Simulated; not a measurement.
C4H6Cl2Si: single-point calculation

The run: single-point calculation of C4H6Cl2Si. Method and program: RKS B3LYP5/6-311G**.

The geometry was changed on purpose from one at this level: PBE0-D4/def2-TZVP.

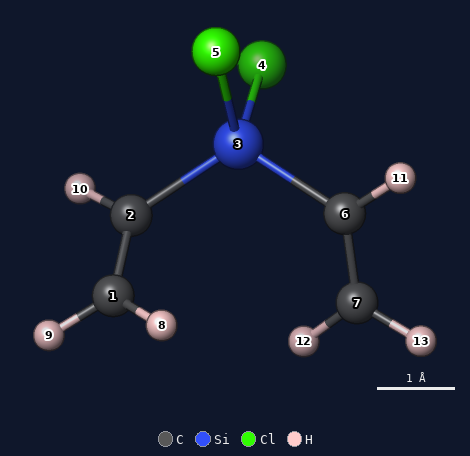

The structure (ball-and-stick view, seen on its broad side; atoms are numbered from 1 in the order of the input).

## Input file
```yaml
crystal:
  periodic: [false, false, false]
  atoms:
    - {symbol: C, position_ang: [0.646261, -0.087137, 1.719855]}
    - {symbol: C, position_ang: [0.147361, 0.866978, 1.138533]}
    - {symbol: Si, position_ang: [0.041547, 0.982841, -0.554342]}
    - {symbol: Cl, position_ang: [-1.388865, 2.148488, -0.964144]}
    - {symbol: Cl, position_ang: [1.611620, 1.776294, -1.246768]}
    - {symbol: C, position_ang: [-0.180065, -0.500577, -1.352691]}
    - {symbol: C, position_ang: [-0.683551, -1.484939, -0.828733]}
    - {symbol: H, position_ang: [1.016543, -0.873274, 1.226909]}
    - {symbol: H, position_ang: [0.712386, -0.121287, 2.716328]}
    - {symbol: H, position_ang: [-0.204289, 1.633412, 1.677832]}
    - {symbol: H, position_ang: [0.106085, -0.554512, -2.310592]}
    - {symbol: H, position_ang: [-0.989866, -1.479499, 0.121980]}
    - {symbol: H, position_ang: [-0.816399, -2.338712, -1.330643]}
basis:
  gaussian: {orbitals: "6-311G**"}
hamiltonian: {xc: {name: B3LYP5}}
accuracy: high
```

Machine: 4 threads of Arm Neoverse V2, 23 GiB of memory available, shared host.

Launch command:
```bash
dft run in.yaml --threads 4 --pin off --events-out ev --progress --plain --max-ram 11315MiB
```

## What the program printed
```
Error: [file] can't be read: No such file or directory (os error 2)
```

## Outcome

| quantity | value |
| --- | --- |
| outcome | refused by the program |

This input holds a deliberate fault: basis. The program refused the input: “[file] can't be read: No such file or directory (os error 2)”

Timing: the run behind this (13 atoms in its input) lasted 0.05 s of wall time on 4 threads of Arm Neoverse V2. The machine was shared, so the time is rough. The program was a development build.
